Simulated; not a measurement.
# Dielectric function and optical constants of Si2Mo

Aim: the dielectric function of Si2Mo, and the optical constants that follow from it. The cell comes from an older database entry, whose edges can differ from later determinations, mostly by under a per cent.

Program: an electronic-structure code. Level of theory: DFT, PBE, plane-wave PAW, default files, scalar-relativistic, independent-particle optical response without local fields. Results are calculated unless marked as measured.

The database entry behind the starting cell is an old determination (1927), so it need not match the best structure at ambient conditions.

## (1) The starting structure

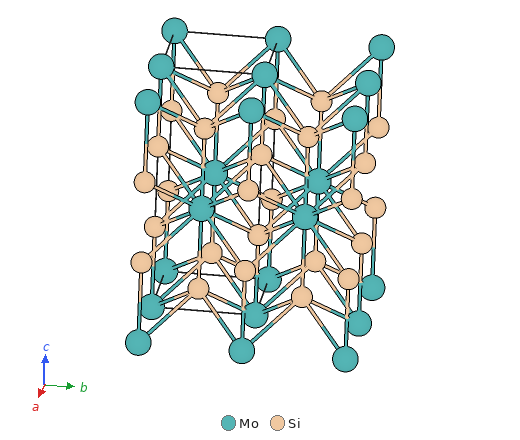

The cell as given, slightly off an axis (molybdenum teal, silicon light orange). 2×2×1 cells are drawn. This picture shows the conventional cell, with its axes. Some periodic images of atoms are drawn too.

## (2) Ground state and bands

First the ground state: is it a metal or has it a gap?

This step: DFT, PBE, plane-wave PAW, default files, scalar-relativistic, ground state.

input.yaml reads:

```yaml
crystal:
  lattice:
    - [-1.6, 1.6, 3.9305]
    - [1.6, -1.6, 3.9305]
    - [1.6, 1.6, -3.9305]
  atoms:
    - { symbol: Mo, position: [0.0, 0.0, 0.0] }
    - { symbol: Si, position: [0.667, 0.667, 0.0] }
    - { symbol: Si, position: [0.333, 0.333, 0.0] }
kpoints:
  mp_grid: { grid: [10, 10, 10] }
  band_path:
    path:
      - [[0.0, 0.0, 0.0], [-0.5, 0.5, 0.0], [-0.5, 0.5, -0.08285417], [-0.29142708, 0.29142708, -0.29142708], [0.0, 0.0, 0.0], [0.5, 0.5, -0.5], [0.29142708, 0.70857292, -0.70857292], [0.0, 0.5, -0.5], [-0.25, 0.75, -0.25], [0.08285417, 0.91714583, -0.5], [0.5, 0.5, -0.5]]
      - [[-0.5, 0.5, 0.0], [-0.25, 0.75, -0.25]]
    npoints: 4
scf:
  occupations: { method: fermi_dirac, width: 0.05 }
  n_extra_bands: 7
hamiltonian:
  xc: pbe
  pseudopotentials: { kind: paw }
output:
  forces: true
  stress: true
  populations: true
  write_bands: true
```

On the command line:

```console
> dft run input.yaml --threads 4 --pin off --max-ram 8192MiB --backend cpu --events-out ev --progress --plain --runs-dir out
```

Numbers of over 12 decimals in the logs are rounded to 6 here.

What it wrote:

```text
basis.fft_grid_basis auto: the FFT boxes are laid along the combinations [[1, 0, 1], [0, 1, 1], [0, 0, 1]] of the cell's own vectors, 3.200, 3.200 and 4.535 Å long. The dense box has 24×24×32 points. Along the cell's own vectors, as sized, it would have 32×32×32, 1.78 times as many. Of the 16 symmetry operations that the crystal satisfies within crystal.symmetry.tolerance (time reversal apart; of a slab, those that k [...]
scf.n_extra_bands = 7 over 11 filled bands (N_el = 22.0): the run solves 18 bands
Engine: dft, aarch64-unknown-linux-gnu
Pseudopotentials: kind: paw
Pseudopotential: Mo, paw, valence charge 14, recommended cutoff 420 eV (normal), Mo.paw
Pseudopotential: Si, paw, valence charge 4, recommended cutoff 420 eV (normal), Si.paw
Functional definition: PBE
  parameter kappa = 0.804
  parameter beta = 0.066725
  exchange = pbe_x(kappa = kappa, mu = beta*pi^2/3)
  correlation = pbe_c(beta = beta)
Crystal: 3 atoms, lattice volume = 40.248 Å³
Basis set: ecut = 420 eV, 769 PW (Γ), FFT grids on a1+a3, a2+a3, a3, exchange–correlation on 48×48×64 points (8 copies of the dense FFT grid, shifted against one another)
Bands: 18, of which v1, the nominal top of the filled ones, is band 11 counted from 1 (10 counted from 0)
Symmetry: 16 space group operations
Space group: I4/mmm (ITA 139), of the structure as read, at distance tolerance 3.4e-5 Å
k-points: 102 of 1000
Non-local potential: Mo, projectors of the file, l = 0: 3, l = 1: 2, l = 2: 2, l = 3: 1
Non-local potential: Si, projectors of the file, l = 0: 2, l = 1: 2, l = 2: 2
PAW form: soft (Blöchl's): semilocal exchange-correlation on the pseudo side does not see the compensation charge
PAW one-centre angular grid: Mo, 590 points (default); XC on 64 Gauss nodes
PAW one-centre angular grid: Si, 110 points (default); XC on 64 Gauss nodes
Initial density: superposition of atomic densities (neutral atoms: chi_scale 0, normalization atom), corrected by the library's trained network
Initial wavefunctions: pseudopotential atomic-orbital guess
Functional: x = pbe(κ = 0.804, μ = 0.219515), c = pbe(β = 0.066725)
SCF iter   1: F=—  HF=-6229.118208 eV  |F-HF|=—  |Δ(HF+E_count)|=         —  Δρ=4.59e-3  dr2=7.70e-3  ethr=1.77e-3  ⟨swp⟩=5.4  Hψ=10210  notcnv=0
preconditioner: auto → Kerker (q_TF=auto, 2.467 Å⁻¹)  [metal: Δε(μ)=0.080 eV  Ē_g=9.418 eV  σ=0.050 eV  W_gap=0.33  n_scr=10 (ndim 8)  ℏωp=21.9 eV  f_vac=0.000  D(μ)=0.45/eV (n_scr^D=0)]
SCF iter   2: F=—  HF=-6229.117111 eV  |F-HF|=—  |Δ(HF+E_count)|=   1.10e-3  Δρ=2.43e-3  dr2=2.30e-3  ethr=3.50e-5  ⟨swp⟩=1.0  Hψ=2653  notcnv=0  defer=46
SCF iter   3: F=—  HF=-6229.116677 eV  |F-HF|=—  |Δ(HF+E_count)|=   4.35e-4  Δρ=3.98e-4  dr2=1.15e-4  ethr=1.04e-5  ⟨swp⟩=2.4  Hψ=2734  notcnv=0  defer=46
SCF iter   4: F=—  HF=-6229.116651 eV  |F-HF|=—  |Δ(HF+E_count)|=   2.56e-5  Δρ=1.28e-4  dr2=5.52e-6  ethr=5.21e-7  ⟨swp⟩=2.4  Hψ=2226  notcnv=0  defer=46
SCF iter   5: F=—  HF=-6229.116642 eV  |F-HF|=—  |Δ(HF+E_count)|=   9.35e-6  Δρ=2.72e-5  dr2=3.20e-7  ethr=2.51e-8  ⟨swp⟩=2.4  Hψ=2464  notcnv=0  defer=46
SCF iter   6: F=-6229.116642 eV  HF=-6229.116642 eV  |F-HF|=3.40e-9  |Δ(HF+E_count)|=   2.34e-8  Δρ=4.61e-6  dr2=7.67e-9  ethr=4.55e-10  ⟨swp⟩=7.3  Hψ=7919  notcnv=0
SCF 1 converged in 6 iterations: F = -6229.116642 eV  dr2 = 7.67e-9
  greatest PAW one-centre occupation: 0.998 electrons in one spin orbital (limit 2), on the Mo atom at site 0 (counted from 0), in its partial waves of l = 0
NSCF: frozen V_eff on 46 k-points
SCF converged after 6 iterations
Free energy (F): -6229.116642 eV
Harris-Foulkes:  -6229.116642 eV  (|F-HF|=3.40e-9)
Internal energy: -6229.113440 eV  (E = F + TS)
E sigma→0 (E₀):  -6229.115041 eV
Entropy (-TS):   -0.003202 eV (-1.067 meV/atom)
Fermi energy:    15.959351 eV
--- Per-component energies (eV) ---
  E_band       = -46.582569
  E_kinetic    = 531.245452
  E_local      = -1147.761285  (includes V_loc(G=0)·N_el)
  E_nonlocal   = 192.668466
  E_hartree    = 427.525440
  E_xc         = -298.472955
  E_vxc        = -328.823668  (∫ρ·V_xc dr)
  E_paw        = -4226.796480  (= ΣΔE_a)
  E_vpaw       = -148.959726  (= ΣTr[D̂ρ^β])
  E_aug_tail   = 0.000041  (compensation charges beyond the density's cutoff)
  E_ewald      = -1707.522119
  E_smearing   = -0.003202  (= −TS)
  E_closure    = 0.000000  (closes the sum)
  Σ components = -6229.116642   (vs F -6229.116642, Δ=0.00e0)
--- Forces (eV/Å), atoms counted from 1 ---
  atom   1  Mo     0.00000000     0.00000000     0.00000000
  atom   2  Si    -0.00000000     0.00000000    -0.29917473
  atom   3  Si     0.00000000     0.00000000     0.29917473
  max |Σ_I F_I| component: 1.04e-16 eV/Å
--- Stress (GPa, compression-positive) ---
        2.695898       0.000000       0.000000
        0.000000       2.695898       0.000000
       -0.000000       0.000000       1.361788
  P = ⅓ Tr σ = 2.2512 GPa (22.512 kbar)
--- Band table (eV; the first three rows and the last of 102) ---
  k-point 0: bands = [... 7 lower, 12.9705, 13.3269, 13.3269, 16.3998, 19.0592, 19.0946, 19.6226, 19.6226, ... 3 higher]
  k-point 1: bands = [... 7 lower, 12.6069, 13.0615, 14.1794, 15.3678, 18.3759, 19.3563, 19.5269, 19.7435, ... 3 higher]
  k-point 2: bands = [... 7 lower, 11.3098, 13.3575, 13.7077, 14.5176, 18.3821, 19.3924, 19.6453, 19.8341, ... 3 higher]
  k-point 101: bands = [... 7 lower, 13.6996, 15.3988, 15.3988, 15.4577, 15.4577, 16.5343, 20.6027, 21.1408, ... 3 higher]
--- Löwdin populations: 3 sites ---
  site symbol       q [e]
     0     Mo     14.0712
     1     Si      3.8596
     2     Si      3.8596
  spilling = 0.009523 (of n_electrons = 22.000000)
```

Run time: 2.1 s. Hardware: 4 threads of Arm Neoverse V1, shared host; peak memory 0.37 GiB.

In the SCF lines HF is the Harris–Foulkes energy and dr2 the Hartree energy of the density residual, in eV; the loop may stop once dr2 is under the threshold and the program's other checks hold. Hψ counts applications of the Hamiltonian.

This step gave:

```
free energy         : -6229.1166 eV
Fermi energy        : 15.96 eV
electrons           : 22
symmetry operations : 16
pressure            : 2.251 GPa
volume              : 40.25 Å³
gap on the path     : 0 eV
```

There are states at the Fermi level within the smearing, so the occupations stay smeared and the carriers get a Drude term. The cell is left with a pressure of 2.3 GPa and forces up to 0.30 eV/Å, as it stands unrelaxed at this level.

The electronic bands at the labelled points (eV, zero at the Fermi level; # counts the bands kept):

```csv
point,#4,#5,#6,#7,#8,#9,#10,#11
Γ,-2.99,-2.63,-2.63,0.44,3.10,3.13,3.66,3.66
X,-5.25,-4.47,-3.04,-1.11,2.35,2.74,3.03,3.27
Y,-4.48,-3.86,-2.91,-1.69,1.81,1.97,2.60,4.72
S,-2.75,-2.39,-2.30,-0.40,1.53,3.10,3.58,4.54
Γ,-2.99,-2.63,-2.63,0.44,3.10,3.13,3.66,3.66
Z,-2.26,-0.56,-0.56,-0.50,-0.50,0.57,4.64,5.18
S1,-2.75,-2.39,-2.30,-0.40,1.53,3.10,3.58,4.54
N,-4.45,-2.59,-2.48,-0.49,2.29,3.05,4.05,4.28
P,-6.23,-2.76,-2.03,-2.03,0.25,2.35,4.02,4.02
Y1,-4.48,-3.86,-2.91,-1.69,1.81,1.97,2.60,4.72
Z,-2.26,-0.56,-0.56,-0.50,-0.50,0.57,4.64,5.18
jump to X,-5.25,-4.47,-3.04,-1.11,2.35,2.74,3.03,3.27
P,-6.23,-2.76,-2.03,-2.03,0.25,2.35,4.02,4.02
```

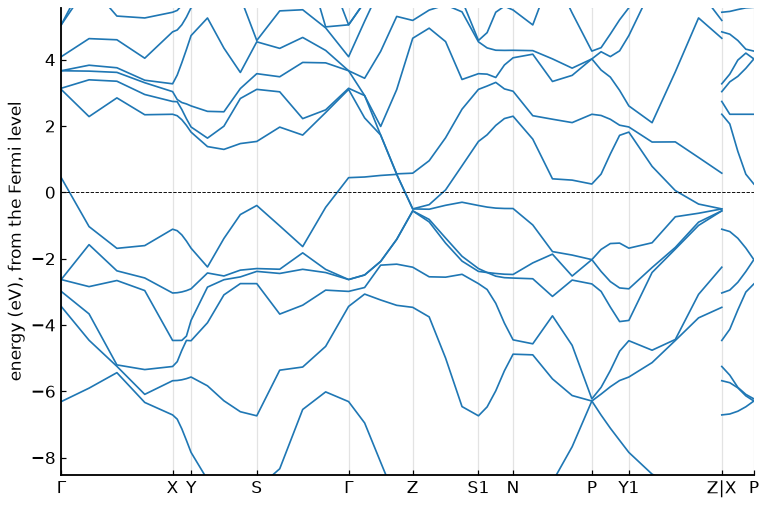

Electronic bands along the path.

## (3) Spectrum

The spectrum is a sum over vertical transitions between filled and empty bands at the fixed density, so many empty bands are needed.

This step: DFT, PBE, plane-wave PAW, default files, scalar-relativistic, independent-particle optical response without local fields.

input.yaml, the sections that differ from step 2:

```yaml
kpoints:
  mp_grid: { grid: [14, 14, 14] }
scf:
  occupations: { method: fermi_dirac, width: 0.05 }
output:
  optics:
    e_range: [0, 14]
    de: 0.05
    sigma: 0.1
    drude_damping: 0.05
    nscf_kmesh: { grid: [20, 20, 20] }
    bands: { spectra_wanted_up_to: 14 }
# crystal, hamiltonian: as in step 2
```

What it wrote:

```text
[...]
Crystal: 3 atoms, lattice volume = 40.248 Å³
Basis set: ecut = 420 eV, 769 PW (Γ), FFT grids on a1+a3, a2+a3, a3
Bands: 15, of which v1, the nominal top of the filled ones, is band 11 counted from 1 (10 counted from 0)
Symmetry: 16 space group operations
[...]
k-points: 244 of 2744
[...]
SCF iter   1: F=—  HF=-6229.119330 eV  |F-HF|=—  |Δ(HF+E_count)|=         —  Δρ=4.76e-3  dr2=8.52e-3  ethr=1.77e-3  ⟨swp⟩=5.4  Hψ=21010  notcnv=0
[...]
SCF iter   8: F=-6229.117660 eV  HF=-6229.117660 eV  |F-HF|=9.09e-13  |Δ(HF+E_count)|=  4.55e-12  Δρ=9.52e-8  dr2=3.39e-12  ethr=1.00e-12  ⟨swp⟩=2.6  Hψ=7670  notcnv=0
SCF 1 converged in 8 iterations: F = -6229.117660 eV  dr2 = 3.39e-12
[...]
NSCF: frozen V_eff on 641 k-points
output.optics: what the bands over the 31 summed would add to eps1, eps2 and the energy-loss function is held between a lower and an upper bound (6 Lanczos steps). eps1, eps2 and their loss function (loss_summed_bands) are given on every row as the summed bands alone make them. Along an axis, on a row where the two bounds hold the loss function to about 1 % of the greater of itself and 0.5 % of |1/eps|, its cell (loss_completed) is given, with the completed eps1 and eps2 that it is formed of (a cell that is left empty reads nan in the table and null in the record). The two bounds hold it so along every axis on all 280 rows up to 14.000 eV. [rest of the remark cut]
SCF converged after 8 iterations
Free energy (F): -6229.117660 eV
[...]
Internal energy: -6229.115290 eV  (E = F + TS)
E sigma→0 (E₀):  -6229.116475 eV
Entropy (-TS):   -0.002370 eV (-0.790 meV/atom)
Fermi energy:    15.989145 eV
[...]
--- Band table (eV; the first three rows and the last of 244) ---
  k-point 0: bands = [... 7 lower, 12.9676, 13.3267, 13.3267, 16.3960, 19.0612, 19.0960, 19.6217, 19.6217]
  k-point 1: bands = [... 7 lower, 12.9272, 13.0134, 13.8960, 15.8236, 18.6048, 19.3806, 19.3993, 19.6897]
  k-point 2: bands = [... 7 lower, 12.0580, 13.1583, 14.4810, 14.6015, 18.1963, 19.3542, 19.6438, 19.8158]
  k-point 243: bands = [... 7 lower, 13.6996, 15.3970, 15.3970, 15.4586, 15.4586, 16.5303, 20.6026, 21.1416]
```

The job ended after 60 s (4 threads; peak memory 2.6 GiB; 3.8 min of CPU time).

Read-outs, printed or worked out from the files:

- main peak of the optical conductivity above 1 eV, first axis: 5.764 eV
- Drude plasma energy, first axis: 2.295 eV
- bands summed: 31
- spectra valid up to: 21.15 eV
- program's estimate of the k-sum error in Im epsilon: 0.05 %
- electrons in the f-sum: 17.50

The Im ε has structure finer than the step of the table below, so its rows give means over 1 eV, whole bins alone (the curve runs from 0.3 to 14 eV). Peaks (eV: height): E ∥ x or y 4.0: 40.1, 5.7: 28.1; E ∥ z 2.6: 51.2, 6.2: 23.1.

The Im ε by photon energy; means over each step:

```csv
photon energy (eV),E ∥ x or y,E ∥ z
1,5.04,3.82
2,7.59,23.2
3,17.0,38.5
4,31.5,21.5
5,23.7,16.2
6,23.3,21.1
7,11.4,15.6
8,5.92,6.46
9,4.03,3.36
10,2.34,1.98
11,1.66,1.15
12,1.32,0.729
13,0.956,0.638
```

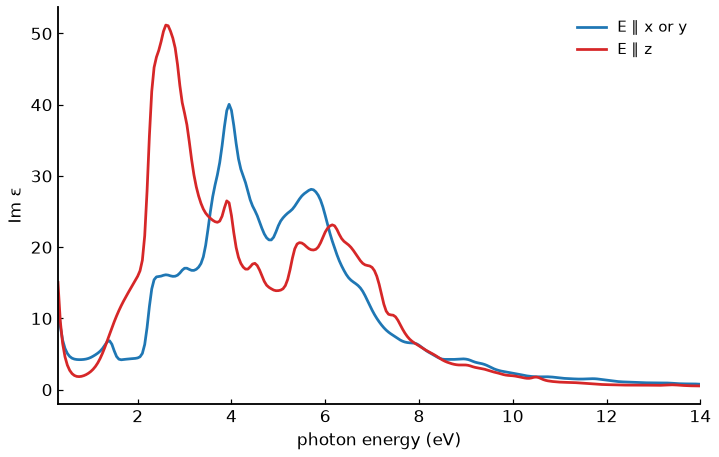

Im ε, plotted against photon energy.

Re ε against photon energy:

| photon energy (eV) | E ∥ x or y | E ∥ z |
| --- | --- | --- |
| 1 | 18.2 | 25.5 |
| 2 | 25.0 | 40.2 |
| 3 | 22.5 | 0.393 |
| 4 | 9.30 | -4.41 |
| 5 | 5.07 | 2.33 |
| 6 | -10.9 | -0.0466 |
| 7 | -12.3 | -11.4 |
| 8 | -8.47 | -10.5 |
| 9 | -6.14 | -7.09 |
| 10 | -5.07 | -5.47 |
| 11 | -3.69 | -4.08 |
| 12 | -3.00 | -2.96 |
| 13 | -2.25 | -2.16 |
| 14 | -1.85 | -1.72 |

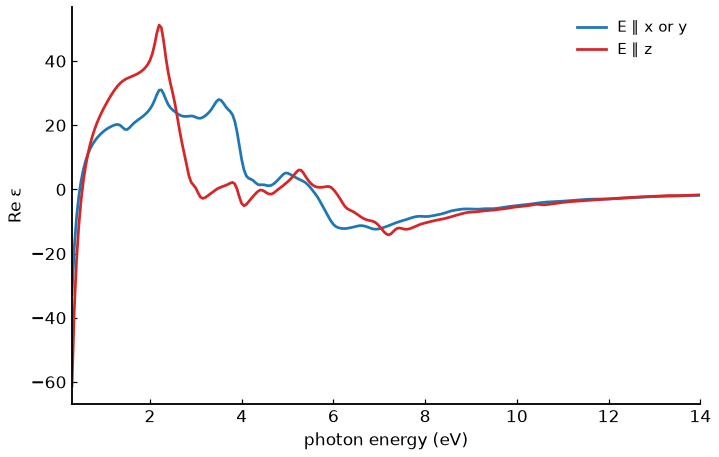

Re ε, plotted against photon energy.

(Continued in part 2 of 2.)

[Logs are printed without paths, hosts, clocks, repeated set-up lines and the standing remarks that a program may print on its own settings, such as how far it seeks lower states.]

[Hosts, paths, dates, database ids (printed as entryN), source tags and the programs' standing remarks are cut or masked in the printed files.]
